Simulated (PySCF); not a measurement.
# C6H14FN: magnetic properties

Wanted: magnetic properties for C6H14FN (`C[C@H](F)CCN(C)C`).

Computed with PySCF 2.14.0 and routines of our own; the level stands in each step. Atoms count from 0.

## 1. The starting structure

22 atoms, charge 0, multiplicity 1; geometry from: GFN2-xTB.

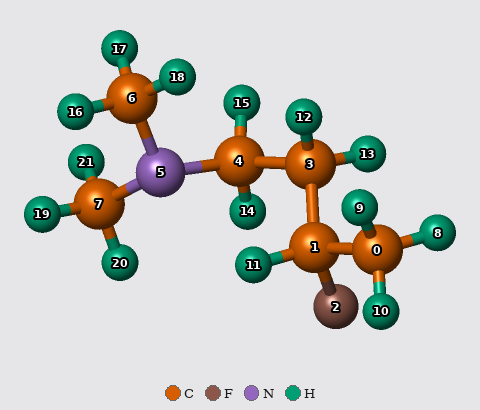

The starting geometry (carbon orange, fluorine brown, nitrogen purple, hydrogen teal).

## 2. Magnetic properties: GIAO BHandHLYP/pcSseg-1

Job settings and geometry (Å):

```
{"job": {"kind": "mag", "xc": "BHandHLYP", "basis": "pcSseg-1", "isotopologues": 2}, "charge": 0, "multiplicity": 1}
C      3.016058     0.498033     0.459432
C      1.684256    -0.235511     0.442253
F      1.930338    -1.589363     0.631430
C      0.923404    -0.060008    -0.868457
C     -0.481185    -0.661142    -0.778135
N     -1.283618    -0.009766     0.245360
C     -1.824644     1.255672    -0.203054
C     -2.336141    -0.874388     0.737214
H      3.630395     0.175927    -0.378494
H      2.849674     1.568740     0.390187
H      3.547006     0.280963     1.382815
H      1.048660     0.068446     1.282552
H      0.875021     1.003239    -1.101282
H      1.472046    -0.562488    -1.667259
H     -0.376089    -1.713768    -0.506389
H     -0.966016    -0.612579    -1.768850
H     -2.341929     1.734807     0.627194
H     -2.534847     1.140644    -1.038388
H     -1.016862     1.909323    -0.524870
H     -2.872767    -0.360586     1.533855
H     -1.893813    -1.781035     1.146836
H     -3.059358    -1.155774    -0.044798
```

Method: GIAO BHandHLYP/pcSseg-1 magnetisability, rotational g tensor and spin-rotation constants, non-relativistic, gas phase.

Run with:

```sh
OMP_NUM_THREADS=1 python excited_run.py task.json out
```

This one command runs all jobs of the session in turn.

Output:

```text
coarse grid: 17344 points
cycle   1  E = -391.2710107673  dE =  9.248e-01  |g| = 5.445e-01  |ddm| = 3.825e+00
cycle   2  E = -391.2908557659  dE = -1.984e-02  |g| = 5.286e-01  |ddm| = 6.953e-01
cycle   3  E = -391.3325554296  dE = -4.170e-02  |g| = 6.112e-02  |ddm| = 3.493e-01
cycle   4  E = -391.3331111303  dE = -5.557e-04  |g| = 2.416e-02  |ddm| = 5.063e-02
cycle   5  E = -391.3332439004  dE = -1.328e-04  |g| = 4.172e-03  |ddm| = 2.180e-02
cycle   6  E = -391.3332480566  dE = -4.156e-06  |g| = 7.945e-04  |ddm| = 4.352e-03
final grid: 165056 points
cycle   7  E = -391.3790791905  dE = -2.596e-05  |g| = 4.397e-03  |ddm| = 1.600e-02
cycle   8  E = -391.3790799004  dE = -7.099e-07  |g| = 4.227e-03  |ddm| = 6.785e-03
cycle   9  E = -391.3790835116  dE = -3.611e-06  |g| = 4.490e-04  |ddm| = 3.198e-03
cycle  10  E = -391.3790835420  dE = -3.043e-08  |g| = 1.427e-04  |ddm| = 3.724e-04
cycle  11  E = -391.3790835461  dE = -4.079e-09  |g| = 1.237e-05  |ddm| = 1.164e-04
cycle  12  E = -391.3790835461  dE = -4.104e-11  |g| = 4.625e-06  |ddm| = 1.910e-05
converged SCF energy = -391.3790835461

Magnetisability tensor (1e-30 J/T^2)
    -1460.48       -3.31       14.54
       -3.31    -1517.33       21.89
       14.54       21.89    -1397.22
isotropic -1458.34   principal values   -1521.75  -1462.64  -1390.64
isotropic susceptibility -87.823 1e-6 cm^3/mol

Inertial axes            a          b          c
rot. const./GHz      3.4701     1.0725     0.9586
chi total           -87.848    -91.469    -84.153
chi diamagnetic    -481.333  -1271.861  -1403.323
chi paramagnetic    393.485   1180.392   1319.170
quadrupole/D A        0.208     -0.870      0.662
g nuclear            0.6355     0.5950     0.5907
g electronic        -0.6415    -0.5947    -0.5941
g total             -0.0059     0.0003    -0.0034

Spin-rotation constants (kHz, H = +C I.J)
atom  isotope        aa         bb         cc
  2    19F        1.521      0.557      0.281
  5    14N        0.144      0.044      0.041
  8     1H       -0.218     -0.124     -0.016
  9     1H       -0.357      0.005     -0.106
 10     1H       -0.213     -0.095     -0.038
 11     1H       -0.166     -0.111      0.027
 12     1H       -0.395      0.030     -0.108
 13     1H       -0.274     -0.128      0.001
 14     1H       -0.360      0.045     -0.104
 15     1H       -0.252     -0.108     -0.011
 16     1H       -0.262     -0.113     -0.000
 17     1H       -0.161     -0.118     -0.034
 18     1H       -0.136     -0.034     -0.102
 19     1H       -0.268     -0.107     -0.000
 20     1H       -0.240      0.000     -0.101
 21     1H       -0.159     -0.116     -0.027
  0    13C*       0.479      0.154      0.163
  1    13C*       0.945      0.197      0.270
  3    13C*       0.593      0.204      0.154
  4    13C*       0.686      0.245      0.164
  6    13C*       0.687      0.161      0.181
* in the singly substituted isotopologue

Isotopologues: g along a, b, c
2H    at 8,9,10,11,12,1    -0.0050     0.0003    -0.0030
13C   at 0                 -0.0060     0.0004    -0.0034
```

It took 86 s on 1 thread of Arm Neoverse N1, shared host; peak memory 1 GiB.

In short:

| quantity | value |
| --- | --- |
| magnetisability | -1458·10⁻³⁰ J/T² |
| molar susceptibility | -87.8·10⁻⁶ cm³/mol |
| rotational g (a, b, c) | -0.0059, 0.0003, -0.0034 |

The fields below are evaluated on a grid from the run's orbitals.

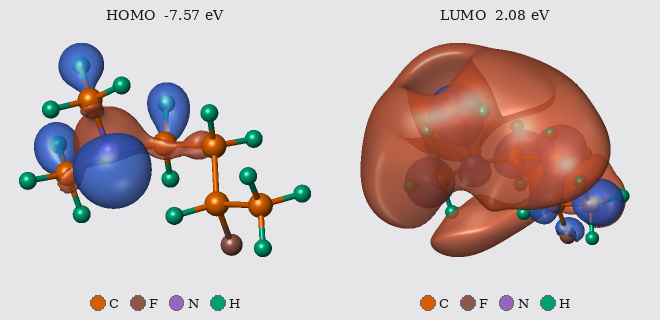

Frontier orbitals at BHandHLYP/pcSseg-1; each surface holds 70 % of the orbital's density, blue and red mark the sign.

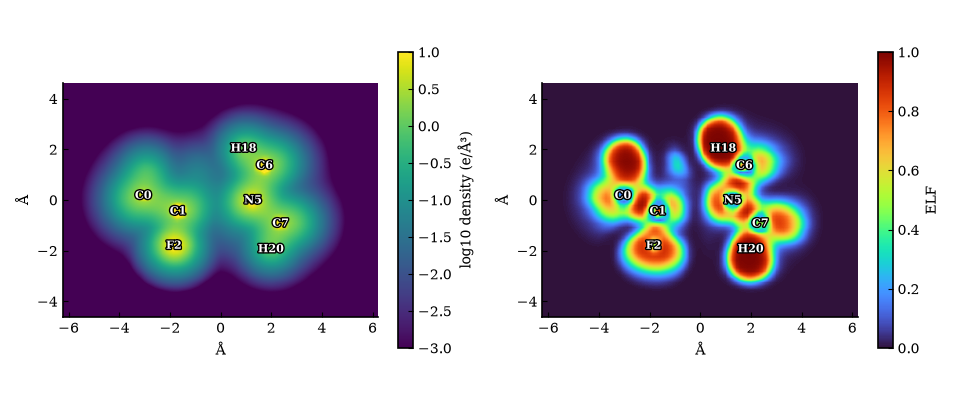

Density (left) and ELF (right) in a plane through or near 8 of the atoms.

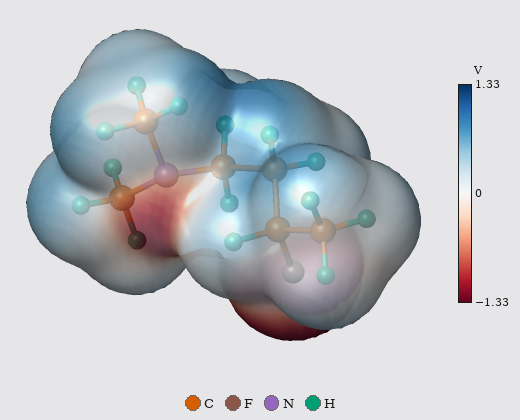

Electrostatic potential on the surface of density 0.002 e/bohr³; red is low, blue high. It runs from -1.33 V near F2 to 0.81 V near H12.

## 3. Magnetic properties: GIAO HSE06/ANO-RCC-VDZP

The job, as its differences from that of step 2:

```diff
@@ -1,2 +1,2 @@
-{"job": {"kind": "mag", "xc": "BHandHLYP", "basis": "pcSseg-1", "isotopologues": 2}, "charge": 0, "multiplicity": 1}
+{"job": {"kind": "mag", "xc": "HSE06", "basis": "ANO-RCC-VDZP", "scf": {"damp": 0.1}}, "charge": 0, "multiplicity": 1}
 C      3.016058     0.498033     0.459432
```

Method: GIAO HSE06/ANO-RCC-VDZP magnetisability, rotational g tensor and spin-rotation constants, non-relativistic, gas phase.

Output:

```text
damping 0.10 in the first 6 cycles
final grid: 165056 points
cycle   1  E = -391.2774531741  dE =  6.477e-01  |g| = 5.818e-01  |ddm| = 6.121e+00
cycle   2  E = -391.2695029846  dE =  7.950e-03  |g| = 6.538e-01  |ddm| = 1.287e+00
cycle   3  E = -391.2439483511  dE =  2.555e-02  |g| = 7.552e-01  |ddm| = 1.324e+00
cycle   4  E = -391.1599523938  dE =  8.400e-02  |g| = 1.032e+00  |ddm| = 1.618e+00
cycle   5  E = -391.0697141996  dE =  9.024e-02  |g| = 1.223e+00  |ddm| = 1.940e+00
cycle   6  E = -390.3540426576  dE =  7.157e-01  |g| = 2.327e+00  |ddm| = 3.423e+00
cycle   7  E = -389.7194985810  dE =  6.345e-01  |g| = 2.791e+00  |ddm| = 4.446e+00
cycle   8  E = -391.3368894450  dE = -1.617e+00  |g| = 3.030e-01  |ddm| = 2.463e+00
cycle   9  E = -391.3408037223  dE = -3.914e-03  |g| = 2.779e-01  |ddm| = 6.388e-01
cycle  10  E = -391.3561763734  dE = -1.537e-02  |g| = 2.315e-02  |ddm| = 3.042e-01
cycle  11  E = -391.3562975533  dE = -1.212e-04  |g| = 8.499e-03  |ddm| = 3.727e-02
cycle  12  E = -391.3563147217  dE = -1.717e-05  |g| = 1.272e-03  |ddm| = 9.681e-03
cycle  13  E = -391.3563150684  dE = -3.468e-07  |g| = 3.303e-04  |ddm| = 1.592e-03
cycle  14  E = -391.3563150930  dE = -2.456e-08  |g| = 1.023e-04  |ddm| = 3.964e-04
cycle  15  E = -391.3563150954  dE = -2.422e-09  |g| = 2.595e-05  |ddm| = 1.154e-04
cycle  16  E = -391.3563150955  dE = -1.488e-10  |g| = 8.036e-06  |ddm| = 3.324e-05
converged SCF energy = -391.3563150955

Magnetisability tensor (1e-30 J/T^2)
    -1446.56       -5.24       12.83
       -5.24    -1499.38       21.00
       12.83       21.00    -1387.43
isotropic -1444.46   principal values   -1504.17  -1447.70  -1381.51
isotropic susceptibility -86.987 1e-6 cm^3/mol

Inertial axes            a          b          c
rot. const./GHz      3.4701     1.0725     0.9586
chi total           -86.997    -90.428    -83.537
chi diamagnetic    -480.664  -1271.505  -1403.006
chi paramagnetic    393.666   1181.077   1319.469
quadrupole/D A       -0.170     -0.714      0.884
g nuclear            0.6355     0.5950     0.5907
g electronic        -0.6418    -0.5951    -0.5942
g total             -0.0062    -0.0000    -0.0036

Spin-rotation constants (kHz, H = +C I.J)
atom  isotope        aa         bb         cc
  2    19F        1.674      0.592      0.340
  5    14N        0.150      0.046      0.042
  8     1H       -0.221     -0.125     -0.016
  9     1H       -0.357      0.007     -0.105
 10     1H       -0.215     -0.094     -0.038
 11     1H       -0.162     -0.110      0.030
 12     1H       -0.394      0.034     -0.106
 13     1H       -0.275     -0.127      0.003
 14     1H       -0.357      0.049     -0.103
 15     1H       -0.245     -0.107     -0.008
 16     1H       -0.258     -0.113      0.002
 17     1H       -0.157     -0.117     -0.033
 18     1H       -0.131     -0.032     -0.101
 19     1H       -0.264     -0.107      0.002
 20     1H       -0.236      0.003     -0.102
 21     1H       -0.152     -0.115     -0.025
  0    13C*       0.456      0.148      0.156
  1    13C*       0.944      0.194      0.272
  3    13C*       0.574      0.201      0.150
  4    13C*       0.674      0.243      0.161
  6    13C*       0.669      0.155      0.177
* in the singly substituted isotopologue
```

It took 6.8 min on 1 thread of Arm Neoverse N1, shared host; peak memory 1.1 GiB.

Key values:

| quantity | value |
| --- | --- |
| magnetisability | -1444·10⁻³⁰ J/T² |
| molar susceptibility | -87.0·10⁻⁶ cm³/mol |
| rotational g (a, b, c) | -0.0062, 0.0000, -0.0036 |

## 4. Magnetic properties (C6H14FN−): KT3/3-21G

The job, as its differences from that of step 3:

```diff
@@ -1,2 +1,2 @@
-{"job": {"kind": "mag", "xc": "HSE06", "basis": "ANO-RCC-VDZP", "scf": {"damp": 0.1}}, "charge": 0, "multiplicity": 1}
+{"job": {"kind": "mag", "xc": "KT3", "basis": "3-21G", "gauge": [0, 0, 50], "scf": {"max_cycle": 99}}, "charge": -1, "multiplicity": 1}
 C      3.016058     0.498033     0.459432
```

With the program's defaults for keys left out, this is: KT3/3-21G.

Output:

```text
RuntimeError: Electron number 67 and spin 0 are not consistent
Note mol.spin = 2S = Nalpha - Nbeta, not 2S+1
```

Run time: 0.06 s. Hardware: 1 thread of Arm Neoverse N1, shared host.

Diagnosis: Charge and multiplicity don't fit the number of electrons: an even count needs an odd multiplicity, and the reverse. The remedy is to mend the charge or the multiplicity.

## 5. Magnetic properties side by side

| level | ξ (10⁻³⁰ J/T²) | g(a) | g(b) | gap (eV) | functions | time |
| --- | --- | --- | --- | --- | --- | --- |
| GIAO BHandHLYP/pcSseg-1 | -1458 | -0.0059 | 0.0003 | 9.64 | 206 | 86 s |
| GIAO HSE06/ANO-RCC-VDZP | -1444 | -0.0062 | 0.0000 | 5.85 | 182 | 6.8 min |

## 6. Results

```
                                                quantity                               value
       magnetisability (step 2, GIAO BHandHLYP/pcSseg-1)                    -1458·10⁻³⁰ J/T²
  molar susceptibility (step 2, GIAO BHandHLYP/pcSseg-1)                  -87.8·10⁻⁶ cm³/mol
rotational g (a, b, c) (step 2, GIAO BHandHLYP/pcSseg-1)            -0.0059, 0.0003, -0.0034
                   surface potential, least and greatest                  -1.33 V and 0.81 V
                         magnetisability over the levels           -1458 to -1444·10⁻³⁰ J/T²
                                                    runs  1 failed, 0 ended on unsound input
```

The magnetisability spreads by 1.0 % over 2 levels, from GIAO BHandHLYP/pcSseg-1 (86 s) to GIAO HSE06/ANO-RCC-VDZP (6.8 min); the runs took 86 s to 6.8 min. Two levels can agree by chance, so this spread shows no convergence. Vibrational averaging and real surroundings are missing from these values.
